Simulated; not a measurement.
**(SrS)2(PbSe)1 [001] superlattice, started as rocksalt type: phonons and vibrational spectra**

How does (SrS)2(PbSe)1 [001] superlattice, started as rocksalt type vibrate, and is this structure a minimum?

Program: an electronic-structure code. Level of theory: DFT LDA, scalar-relativistic, plane waves, PAW. Results are calculated unless marked as measured.

The structure was built from a prototype and need not be the compound's stable phase.

## 1. Set-up

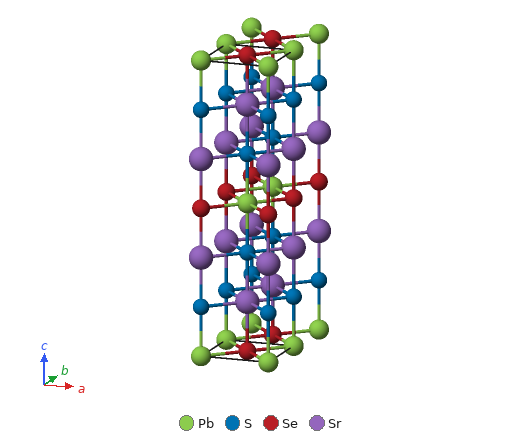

The cell as given, slightly off an axis (lead green, sulfur blue, selenium red, strontium purple). 1×2×1 cells are drawn. This picture shows the conventional cell, with its axes. Some periodic images of atoms are drawn too.

## 2. Bringing the structure to rest

Harmonic phonons are second derivatives at a point where the forces vanish, and they are wanted at zero stress, so atoms and cell are relaxed first.

input.yaml reads:

```yaml
crystal:
  lattice:
    - [3.02667, 3.02667, 0.0]
    - [-3.02667, 3.02667, 0.0]
    - [3.02667, 0.0, 9.08]
  atoms:
    - { symbol: Pb, position: [0.666667, 0.333333, 0.666667] }
    - { symbol: S, position: [0.5, 0.5, 0.0] }
    - { symbol: S, position: [0.833333, 0.166667, 0.333333] }
    - { symbol: Se, position: [0.166667, 0.833333, 0.666667] }
    - { symbol: Sr, position: [0.0, 0.0, 0.0] }
    - { symbol: Sr, position: [0.333333, 0.666667, 0.333333] }
kpoints:
  mp_grid: { grid: [6, 6, 6] }
hamiltonian:
  xc: lda
scf:
  occupations: { method: gaussian, width: 0.02 }
output:
  forces: true
  stress: true
  eigenvalues: true
relax:
  adjacent_minimum: "off"
  f_tol: 0.005
  max_steps: 80
  cell: { stress_tol: 0.05 }
```

On the command line:

```console
$ dft run input.yaml --threads 8 --pin off --max-ram 14336MiB --backend cpu --events-out ev --progress --plain --runs-dir out
```

Numbers of over 12 decimals in the logs are rounded to 6 here.

Log:

```text
Warning: the atoms were moved onto the symmetric positions of the space group found under crystal.symmetry.tolerance 1.0e-5 (fractional; no operation is sought that the atoms, as they stand in a round, miss by more than twice it, and no atom is moved by as much as it), and the run uses the moved positions. Before a round's move an operation carried an atom to 8.56e-6 Å from where it should land, the largest such dist [...]
Engine: dft, x86_64-unknown-linux-gnu
Pseudopotentials: kind: paw
Pseudopotential: Pb, paw, valence charge 14, recommended cutoff 420 eV (normal), Pb.paw
Pseudopotential: S, paw, valence charge 6, recommended cutoff 420 eV (normal), S.paw
Pseudopotential: Se, paw, valence charge 16, recommended cutoff 420 eV (normal), Se.paw
Pseudopotential: Sr, paw, valence charge 10, recommended cutoff 420 eV (normal), Sr.paw
Functional definition: SPW92
  exchange = slater_x
  correlation = pw_c
Crystal: 6 atoms, lattice volume = 166.359 Å³
Basis set: ecut = 420 eV, 3223 PW (Γ)
Bands: 38, of which v1, the nominal top of the filled ones, is band 31 counted from 1 (30 counted from 0)
Symmetry: 16 space group operations
Space group: I4/mmm (ITA 139), of the structure as read, at distance tolerance 5.5e-5 Å
k-points: 30 of 216
Non-local potential: Pb, projectors of the file, l = 0: 2, l = 1: 2, l = 2: 2, l = 3: 2
Non-local potential: S, projectors of the file, l = 0: 2, l = 1: 2, l = 2: 2
Non-local potential: Se, projectors of the file, l = 0: 2, l = 1: 2, l = 2: 3, l = 3: 1
Non-local potential: Sr, projectors of the file, l = 0: 3, l = 1: 2, l = 2: 2
PAW form: soft (Blöchl's): semilocal exchange-correlation on the pseudo side does not see the compensation charge
PAW frozen core: Pb, regenerated for the run's functional, and the local potential with it (the file was generated under x = pbe(κ = 0.804, μ = 0.219515), c = pbe(β = 0.066725))
PAW frozen core: S, regenerated for the run's functional, and the local potential with it (the file was generated under x = pbe(κ = 0.804, μ = 0.219515), c = pbe(β = 0.066725))
PAW frozen core: Se, regenerated for the run's functional, and the local potential with it (the file was generated under x = pbe(κ = 0.804, μ = 0.219515), c = pbe(β = 0.066725))
PAW frozen core: Sr, regenerated for the run's functional, and the local potential with it (the file was generated under x = pbe(κ = 0.804, μ = 0.219515), c = pbe(β = 0.066725))
PAW one-centre angular grid: Pb, 590 points (default); XC on 64 Gauss nodes
PAW one-centre angular grid: S, 110 points (default); XC on 64 Gauss nodes
PAW one-centre angular grid: Se, 590 points (default); XC on 64 Gauss nodes
PAW one-centre angular grid: Sr, 110 points (default); XC on 64 Gauss nodes
Initial density: superposition of atomic densities (neutral atoms: chi_scale 0, normalization atom), corrected by the library's trained network
Initial wavefunctions: pseudopotential atomic-orbital guess
Functional: x = slater, c = lda
SCF iter   1: F=—  HF=-25623.202988 eV  |F-HF|=—  |Δ(HF+E_count)|=         —  Δρ=5.61e-3  dr2=7.44e-2  ethr=1.77e-3  ⟨swp⟩=11.8  Hψ=6239  notcnv=0  defer=2
preconditioner: auto → Resta (q_TF=auto, 2.314 Å⁻¹)  ε∞=3.1  [insulator: Δε(μ)=1.056 eV  Ē_g=13.755 eV  σ=0.020 eV  W_gap=1.00  n_scr=42 (ndim 8)  ℏωp=19.9 eV  f_vac=0.000  D(μ)=0.00/eV (n_scr^D=0)  ε∞_Penn≈3.1]
SCF iter   2: F=—  HF=-25623.185286 eV  |F-HF|=—  |Δ(HF+E_count)|=   1.77e-2  Δρ=2.62e-3  dr2=8.59e-3  ethr=1.20e-4  ⟨swp⟩=3.0  Hψ=1860  notcnv=0  defer=64
SCF iter   3: F=—  HF=-25623.183211 eV  |F-HF|=—  |Δ(HF+E_count)|=   2.07e-3  Δρ=7.87e-4  dr2=8.05e-4  ethr=1.39e-5  ⟨swp⟩=2.9  Hψ=1804  notcnv=0  defer=65
SCF iter   4: F=—  HF=-25623.183059 eV  |F-HF|=—  |Δ(HF+E_count)|=   1.52e-4  Δρ=1.15e-4  dr2=2.97e-5  ethr=1.30e-6  ⟨swp⟩=2.2  Hψ=1777  notcnv=0  defer=65
SCF iter   5: F=—  HF=-25623.183058 eV  |F-HF|=—  |Δ(HF+E_count)|=   1.10e-6  Δρ=3.86e-5  dr2=2.66e-6  ethr=4.79e-8  ⟨swp⟩=2.0  Hψ=2008  notcnv=0  defer=65
SCF iter   6: F=—  HF=-25623.183057 eV  |F-HF|=—  |Δ(HF+E_count)|=   7.38e-7  Δρ=1.68e-5  dr2=4.00e-7  ethr=4.28e-9  ⟨swp⟩=2.0  Hψ=1993  notcnv=0  defer=65
SCF iter   7: F=-25623.183058 eV  HF=-25623.183058 eV  |F-HF|=9.46e-10  |Δ(HF+E_count)|=   1.60e-7  Δρ=3.52e-6  dr2=2.90e-8  ethr=1.61e-10  ⟨swp⟩=11.7  Hψ=5654  notcnv=0
SCF 1 converged in 7 iterations: F = -25623.183058 eV  dr2 = 2.90e-8
  greatest PAW one-centre occupation: 1.000 electrons in one spin orbital (limit 2), on the Se atom at site 3 (counted from 0), in its partial waves of l = 2
relax step   1: F+E_penalty+E_count = -25623.18305758 eV  Δ(F+E_penalty+E_count) = +0.000e0 eV  max|allowed force component| = 1.592e-1 eV/Å  Δτ_max = 0.0000 Å  P = -2.448 GPa  Ω = 166.359 Å³  (7 SCF iters, dr2 threshold 1.00e-7 eV, accepted)
Crystal: 6 atoms, lattice volume = 153.729 Å³
Basis set: ecut = 420 eV, 3001 PW (Γ)
Initial density: handed on by an earlier stage of this run
Initial wavefunctions: those handed on with the density
iter 1 solved again at ethr=6.18e-4 eV; its pass at ethr=3.10e-3 eV (dr2=3.83e-1 eV) is discarded
SCF iter   1: F=—  HF=-25623.311809 eV  |F-HF|=—  |Δ(HF+E_count)|=         —  Δρ=5.87e-3  dr2=3.95e-1  ethr=6.18e-4  ⟨swp⟩=1.3  Hψ=6442  notcnv=0
preconditioner: auto → Resta (q_TF=auto, 2.345 Å⁻¹)  ε∞=3.2  [insulator: Δε(μ)=0.501 eV  Ē_g=13.851 eV  σ=0.020 eV  W_gap=1.00  n_scr=42 (ndim 8)  ℏωp=20.7 eV  f_vac=0.000  D(μ)=0.00/eV (n_scr^D=0)  ε∞_Penn≈3.2]
SCF iter   2: F=—  HF=-25623.222350 eV  |F-HF|=—  |Δ(HF+E_count)|=   8.95e-2  Δρ=1.77e-3  dr2=2.80e-2  ethr=6.18e-4  ⟨swp⟩=3.5  Hψ=1951  notcnv=0  defer=7
SCF iter   3: F=—  HF=-25623.215749 eV  |F-HF|=—  |Δ(HF+E_count)|=   6.60e-3  Δρ=9.24e-4  dr2=2.06e-3  ethr=4.52e-5  ⟨swp⟩=3.8  Hψ=2222  notcnv=0  defer=63
SCF iter   4: F=—  HF=-25623.215197 eV  |F-HF|=—  |Δ(HF+E_count)|=   5.52e-4  Δρ=2.98e-4  dr2=2.34e-4  ethr=3.32e-6  ⟨swp⟩=2.3  Hψ=2143  notcnv=0  defer=63
SCF iter   5: F=—  HF=-25623.215062 eV  |F-HF|=—  |Δ(HF+E_count)|=   1.35e-4  Δρ=1.18e-4  dr2=2.32e-5  ethr=3.78e-7  ⟨swp⟩=2.0  Hψ=2016  notcnv=0  defer=63
SCF iter   6: F=—  HF=-25623.215060 eV  |F-HF|=—  |Δ(HF+E_count)|=   1.70e-6  Δρ=3.09e-5  dr2=2.74e-6  ethr=3.74e-8  ⟨swp⟩=2.0  Hψ=1797  notcnv=0  defer=63
SCF iter   7: F=-25623.215060 eV  HF=-25623.215060 eV  |F-HF|=3.24e-8  |Δ(HF+E_count)|=   2.12e-7  Δρ=7.18e-6  dr2=1.08e-7  ethr=9.68e-10  ⟨swp⟩=13.0  Hψ=5688  notcnv=0
the search or the solves at the SCF's close seem to have found levels that the self-consistency loop had missed (the run counts 2). By its estimate they hold under 1e-12 electrons; where the run keeps them, the occupations were computed again with them
SCF 2 converged in 7 iterations: F = -25623.215060 eV  dr2 = 1.08e-7
relax step   2: F+E_penalty+E_count = -25623.21505988 eV  Δ(F+E_penalty+E_count) = -3.200e-2 eV  max|allowed force component| = 1.814e-1 eV/Å  Δτ_max = 0.0525 Å  P = +1.999 GPa  Ω = 153.729 Å³  energy of the carried Pulay correction = +9.351e-4 eV  (7 SCF iters, dr2 threshold 6.00e-7 eV, accepted)
Crystal: 6 atoms, lattice volume = 158.970 Å³
Basis set: ecut = 420 eV, 3097 PW (Γ)
iter 1 solved again at ethr=1.68e-4 eV; its pass at ethr=3.10e-3 eV (dr2=1.04e-1 eV) is discarded
SCF iter   1: F=—  HF=-25623.274424 eV  |F-HF|=—  |Δ(HF+E_count)|=         —  Δρ=3.20e-3  dr2=1.07e-1  ethr=1.68e-4  ⟨swp⟩=2.4  Hψ=6413  notcnv=0
preconditioner: auto → Resta (q_TF=auto, 2.332 Å⁻¹)  ε∞=3.2  [insulator: Δε(μ)=0.988 eV  Ē_g=13.862 eV  σ=0.020 eV  W_gap=1.00  n_scr=42 (ndim 8)  ℏωp=20.4 eV  f_vac=0.000  D(μ)=0.00/eV (n_scr^D=0)  ε∞_Penn≈3.2]
SCF iter   2: F=—  HF=-25623.250508 eV  |F-HF|=—  |Δ(HF+E_count)|=   2.39e-2  Δρ=9.03e-4  dr2=5.34e-3  ethr=1.68e-4  ⟨swp⟩=3.7  Hψ=1783  notcnv=0
SCF iter   3: F=—  HF=-25623.249557 eV  |F-HF|=—  |Δ(HF+E_count)|=   9.51e-4  Δρ=4.76e-4  dr2=4.10e-4  ethr=8.62e-6  ⟨swp⟩=3.2  Hψ=2358  notcnv=0  defer=29
SCF iter   4: F=—  HF=-25623.249449 eV  |F-HF|=—  |Δ(HF+E_count)|=   1.08e-4  Δρ=1.46e-4  dr2=6.00e-5  ethr=6.62e-7  ⟨swp⟩=2.0  Hψ=2060  notcnv=0  defer=29
SCF iter   5: F=—  HF=-25623.249423 eV  |F-HF|=—  |Δ(HF+E_count)|=   2.61e-5  Δρ=6.66e-5  dr2=7.72e-6  ethr=9.68e-8  ⟨swp⟩=2.0  Hψ=2021  notcnv=0  defer=29
SCF iter   6: F=—  HF=-25623.249422 eV  |F-HF|=—  |Δ(HF+E_count)|=   1.33e-6  Δρ=1.96e-5  dr2=8.41e-7  ethr=1.25e-8  ⟨swp⟩=2.1  Hψ=1792  notcnv=0  defer=29
SCF iter   7: F=-25623.249422 eV  HF=-25623.249422 eV  |F-HF|=3.88e-8  |Δ(HF+E_count)|=   3.38e-8  Δρ=4.97e-6  dr2=5.42e-8  ethr=9.68e-10  ⟨swp⟩=9.9  Hψ=5240  notcnv=0
SCF 3 converged in 7 iterations: F = -25623.249422 eV  dr2 = 5.42e-8
relax step   3: F+E_penalty+E_count = -25623.24942157 eV  Δ(F+E_penalty+E_count) = -3.436e-2 eV  max|allowed force component| = 6.688e-2 eV/Å  Δτ_max = 0.0345 Å  P = -0.087 GPa  Ω = 158.970 Å³  energy of the carried Pulay correction = +5.383e-4 eV  (7 SCF iters, dr2 threshold 6.00e-7 eV, accepted)
[...]
relax step   4: F+E_penalty+E_count = -25623.25001123 eV  Δ(F+E_penalty+E_count) = -5.897e-4 eV  max|allowed force component| = 2.281e-2 eV/Å  Δτ_max = 0.0128 Å  P = -0.071 GPa  Ω = 158.919 Å³  energy of the carried Pulay correction = +5.421e-4 eV  (5 SCF iters, dr2 threshold 2.80e-7 eV, accepted)
[...]
relax step   5: F+E_penalty+E_count = -25623.25012834 eV  Δ(F+E_penalty+E_count) = -1.171e-4 eV  max|allowed force component| = 7.405e-3 eV/Å  Δτ_max = 0.0041 Å  P = -0.026 GPa  Ω = 158.801 Å³  energy of the carried Pulay correction = +5.509e-4 eV  (4 SCF iters, dr2 threshold 3.25e-8 eV, accepted)
[...]
relax step   6: F+E_penalty+E_count = -25623.25019892 eV  Δ(F+E_penalty+E_count) = -7.058e-5 eV  max|allowed force component| = 6.558e-4 eV/Å  Δτ_max = 0.0012 Å  P = -0.006 GPa  Ω = 158.743 Å³  energy of the carried Pulay correction = +5.552e-4 eV  (4 SCF iters, dr2 threshold 3.29e-8 eV, accepted)
Initial wavefunctions: pseudopotential atomic-orbital guess (no wavefunctions were taken with the density)
iter 1 solved again at ethr=6.06e-7 eV; its pass at ethr=3.10e-3 eV (dr2=3.76e-4 eV) is discarded
SCF iter   1: F=—  HF=-25623.249659 eV  |F-HF|=—  |Δ(HF+E_count)|=         —  Δρ=3.82e-5  dr2=3.97e-7  ethr=6.06e-7  ⟨swp⟩=3.7  Hψ=9537  notcnv=0
eigensolver tolerance schedule: the retry pair's looser diagonalisation over-reported the residual by 946.44 of it (diagonalisation noise at 0.23 of the residual, at the tolerance the schedule requests for it); recorded, not acted on — ethr = c·dr2/N_el stays at c = 1.0e-1
SCF iter   2: F=—  HF=-25623.249658 eV  |F-HF|=—  |Δ(HF+E_count)|=   1.12e-6  Δρ=1.93e-5  dr2=1.01e-7  ethr=6.40e-10  ⟨swp⟩=3.0  Hψ=2346  notcnv=0
SCF iter   3: F=—  HF=-25623.249658 eV  |F-HF|=—  |Δ(HF+E_count)|=   3.27e-8  Δρ=4.70e-6  dr2=8.07e-9  ethr=1.63e-10  ⟨swp⟩=2.0  Hψ=1544  notcnv=0
SCF iter   4: F=—  HF=-25623.249658 eV  |F-HF|=—  |Δ(HF+E_count)|=  5.93e-10  Δρ=9.46e-7  dr2=4.28e-10  ethr=1.30e-11  ⟨swp⟩=2.0  Hψ=2059  notcnv=0
SCF iter   5: F=-25623.249658 eV  HF=-25623.249658 eV  |F-HF|=7.28e-12  |Δ(HF+E_count)|=  8.00e-11  Δρ=1.16e-7  dr2=1.42e-11  ethr=1.00e-12  ⟨swp⟩=6.0  Hψ=4710  notcnv=0
SCF 7 converged in 5 iterations: F = -25623.249658 eV  dr2 = 1.42e-11
relax step   7: F+E_penalty+E_count = -25623.24965820 eV  Δ(F+E_penalty+E_count) = +5.407e-4 eV  max|allowed force component| = 6.305e-4 eV/Å  Δτ_max = 0.0000 Å  P = -0.006 GPa  Ω = 158.743 Å³  stress off target by 2.15e-2 GPa  SCF on the basis re-selected at this cell (its energy is not comparable with the rows above)  (5 SCF iters)
basis re-selected at this cell: Δ(F+E_penalty+E_count) = +5.407e-4 eV, ΔP = -0.000 GPa vs the last step (what re-selecting the basis moved, of the pressure what is left beyond the Pulay correction that the steps carried, after the strain that the cell walked since its last selection, with what the two solves' SCF thresholds leave and, on support functions, any second-order correction that the steps lacked; it is no m [...]
SCF converged after 5 iterations
Free energy (F): -25623.249658 eV
Harris-Foulkes:  -25623.249658 eV  (|F-HF|=7.28e-12)
Internal energy: -25623.249658 eV  (E = F + TS)
E sigma→0 (E₀):  -25623.249658 eV
Fermi energy:    8.356638 eV
--- Per-component energies (eV) ---
  E_band       = -612.172947
  E_kinetic    = 1118.162356
  E_local      = -5839.672024  (includes V_loc(G=0)·N_el)
  E_nonlocal   = 235.232840
  E_hartree    = 2413.674535
  E_xc         = -863.062830
  E_vxc        = -736.977787  (∫ρ·V_xc dr)
  E_paw        = -18258.710036  (= ΣΔE_a)
  E_vpaw       = -216.266935  (= ΣTr[D̂ρ^β])
  E_aug_tail   = -0.000593  (compensation charges beyond the density's cutoff)
  E_ewald      = -4431.908221
  E_core_change = 3.034315  (= ΣΔE_core)
  E_smearing   = -0.000000  (= −TS)
  E_closure    = -0.000000  (closes the sum)
  Σ components = -25623.249658   (vs F -25623.249658, Δ=0.00e0)
--- Forces (eV/Å), atoms counted from 1 ---
  atom   1  Pb     0.00000000     0.00000000     0.00000000
  atom   2  S      0.00000000     0.00000000     0.00063052
  atom   3  S      0.00000000    -0.00000000    -0.00063052
  atom   4  Se    -0.00000000    -0.00000000     0.00000000
  atom   5  Sr     0.00000000     0.00000000    -0.00024164
  atom   6  Sr     0.00000000     0.00000000     0.00024164
  max |Σ_I F_I| component: 6.94e-18 eV/Å
--- Stress (GPa, compression-positive) ---
        0.001244      -0.000000       0.000000
        0.000000       0.001244       0.000000
        0.000000       0.000000      -0.021517
  P = ⅓ Tr σ = -0.0063 GPa (-0.063 kbar)
--- Band table (eV; the first three rows and the last of 30) ---
  k-point 0: bands = [... 27 lower, 6.3567, 6.6768, 6.6928, 6.6928, 9.3123, 10.1704, 11.0000, 11.5413, ... 3 higher]
  k-point 1: bands = [... 27 lower, 6.3676, 6.6701, 6.6701, 6.6892, 9.2969, 10.2080, 10.8619, 11.6307, ... 3 higher]
  k-point 2: bands = [... 27 lower, 6.3956, 6.5802, 6.6184, 6.6184, 9.2687, 10.2833, 10.8321, 11.7692, ... 3 higher]
  k-point 29: bands = [... 27 lower, 5.7023, 5.9718, 6.0686, 6.5639, 9.6408, 9.9981, 11.1913, 11.8405, ... 3 higher]
--- Relaxed structure (6 steps of the walk, 6 accepted, 1 SCFs on fresh bases) ---
  F+E_penalty+E_count = -25623.24965820 eV   max|allowed force component| = 6.305e-4 eV/Å   (the final SCF, on the basis selected at the relaxed cell)
  cell:  # Å, volume = 158.7429 Å³
    - [2.976257, 2.976257, 0.0]
    - [-2.976257, 2.976257, 0.0]
    - [2.976257, 0, 8.960317]
  atoms:
    - { symbol: Pb, position: [0.666667, 0.333333, 0.666667] }
    - { symbol: S, position: [0.499471, 0.500529, 0.00105824] }
    - { symbol: S, position: [0.833862, 0.166138, 0.332275] }
    - { symbol: Se, position: [0.166667, 0.833333, 0.666667] }
    - { symbol: Sr, position: [-0.00151737, 0.00151737, 0.00303475] }
    - { symbol: Sr, position: [0.334851, 0.665149, 0.330299] }
```

Wall time 12 s (8 threads of Intel Xeon Platinum 8488C (Sapphire Rapids), shared host); peak memory 0.79 GiB; 81 s of CPU time.

The steps of the relaxation:

```csv
step,energy less that of the first step (eV),largest force component (eV/Å),pressure (GPa),volume (Å³)
1,0.0000,0.1592,-2.45,166.36
2,-0.0320,0.1814,2.00,153.73
3,-0.0664,0.0669,-0.09,158.97
4,-0.0670,0.0228,-0.07,158.92
5,-0.0671,0.0074,-0.03,158.80
6,-0.0671,0.0007,-0.01,158.74
7*,-0.0666,0.0006,-0.01,158.74
```

Relaxation steps marked * repeat the geometry before them on a plane-wave basis chosen anew for their cell, so energy and pressure can jump there.

The run keeps the 16 symmetry operations that it works with, so distortions that break them were not tested.

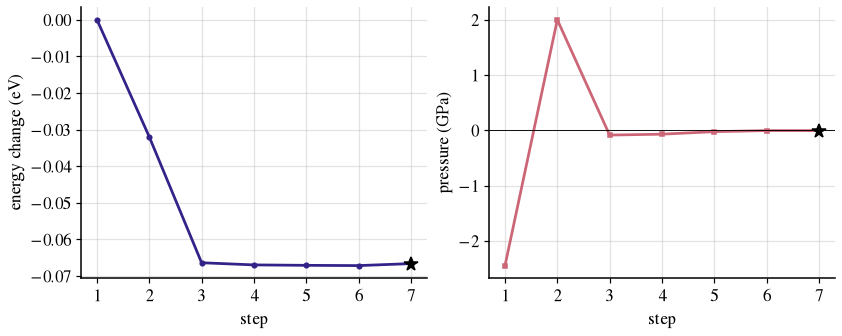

Energy and pressure along the relaxation. Stars mark steps on a basis chosen anew.

```csv
"conventional cell, symmetrised",before,after,change
a (Å),4.280,4.209,-1.7 %
b (Å),4.280,4.209,-1.7 %
c (Å),18.160,17.921,-1.3 %
volume (Å³/atom),27.73,26.46,-4.6 %
```

The atoms that moved most (Å, as changes of fractional coordinates times the final cell):

```csv
atom,dx,dy,dz,length
Sr5,0.000,0.000,0.027,0.027
Sr6,0.000,0.000,-0.027,0.027
S2,0.000,0.000,0.009,0.009
S3,0.000,0.000,-0.009,0.009
```

Final coordinates:

```cif
data_structure
_symmetry_space_group_name_H-M 'P 1'
_symmetry_Int_Tables_number 1
_cell_length_a 4.2091
_cell_length_b 4.2091
_cell_length_c 9.4417
_cell_angle_alpha 102.879
_cell_angle_beta 77.121
_cell_angle_gamma 90.000
_cell_volume 158.74
loop_
_atom_site_label
_atom_site_type_symbol
_atom_site_fract_x
_atom_site_fract_y
_atom_site_fract_z
_atom_site_occupancy
Pb1 Pb 0.66667 0.33333 0.66667 1
S2 S 0.49947 0.50053 0.00106 1
S3 S 0.83386 0.16614 0.33228 1
Se4 Se 0.16667 0.83333 0.66667 1
Sr5 Sr 0.99848 0.00152 0.00303 1
Sr6 Sr 0.33485 0.66515 0.33030 1
```

Numbers from this step:

| Property | Result |
| --- | --- |
| pressure | -0.006343 GPa |
| gap on the k-mesh | 0.9628 eV |
| volume per atom | 26.46 Å³ |
| direct gap on mesh | 0.9628 eV |

In this step the volume went from 27.73 to 26.46 Å³/atom.

## 3. Relaxing to small forces for the phonons

Phonons need a cell at rest on their own settings, so the relaxation is repeated with tight tolerances on forces and stress, using the mesh and the filling of the phonon run that follows.

input.yaml reads:

```yaml
crystal:
  lattice:
    - [2.9762570289, 2.9762570289, 0.0]
    - [-2.9762570289, 2.9762570289, 0.0]
    - [2.9762570289, 0.0, 8.9603170353]
  atoms:
    - { symbol: Pb, position: [0.6666666667, 0.3333333333, 0.6666666667] }
    - { symbol: S, position: [0.4994708804, 0.5005291196, 0.0010582392] }
    - { symbol: S, position: [0.8338624529, 0.1661375471, 0.3322750942] }
    - { symbol: Se, position: [0.1666666667, 0.8333333333, 0.6666666667] }
    - { symbol: Sr, position: [-0.0015173727, 0.0015173727, 0.0030347454] }
    - { symbol: Sr, position: [0.334850706, 0.665149294, 0.3302985879] }
kpoints:
  mp_grid: { grid: [8, 8, 8] }
hamiltonian:
  xc: lda
scf:
  occupations: { method: fixed }
output:
  forces: true
  stress: true
  eigenvalues: true
relax:
  adjacent_minimum: "off"
  f_tol: 0.001
  max_steps: 60
  cell: { stress_tol: 0.01 }
```

Log:

```text
[...]
Crystal: 6 atoms, lattice volume = 158.743 Å³
Basis set: ecut = 420 eV, 3089 PW (Γ)
Bands: 38, of which v1, the nominal top of the filled ones, is band 31 counted from 1 (30 counted from 0)
Symmetry: 16 space group operations
[...]
k-points: 59 of 512
[...]
- [2.976109, 2.976109, 0.0]
    - [-2.976109, 2.976109, 0.0]
    - [2.976109, 0, 8.959121]
  atoms:
    - { symbol: Pb, position: [0.666667, 0.333333, 0.666667] }
    - { symbol: S, position: [0.499464, 0.500536, 0.00107128] }
    - { symbol: S, position: [0.833869, 0.166131, 0.332262] }
    - { symbol: Se, position: [0.166667, 0.833333, 0.666667] }
    - { symbol: Sr, position: [-0.00151715, 0.00151715, 0.00303429] }
    - { symbol: Sr, position: [0.334850, 0.665150, 0.330299] }
[key lines of the parts left out:]
SCF converged after 5 iterations
Free energy (F): -25623.251078 eV
Fermi energy:    7.878424 eV
P = ⅓ Tr σ = 0.0010 GPa (0.010 kbar)
```

Elapsed: 11 s, on 8 threads; peak memory 0.85 GiB.

Little changed from the start: no atom moved by 0.005 Å and no cell edge by 0.1 %.

Numbers from this step:

- pressure: 9.67e-4 GPa
- gap on the k-mesh: 0.9624 eV
- volume per atom: 26.45 Å³
- direct gap on mesh: 0.9624 eV

The largest force component left is 0.38 meV/Å and the pressure is 0.001 GPa, within the tolerances set. The cell now holds 26.45 Å³/atom.

(Continued in part 2 of 2.)

[Logs are printed without paths, hosts, clocks, repeated set-up lines and the standing remarks that a program may print on its own settings, such as how far it seeks lower states.]

[Hosts, paths, dates, database ids (printed as entryN), source tags and the programs' standing remarks are cut or masked in the printed files.]
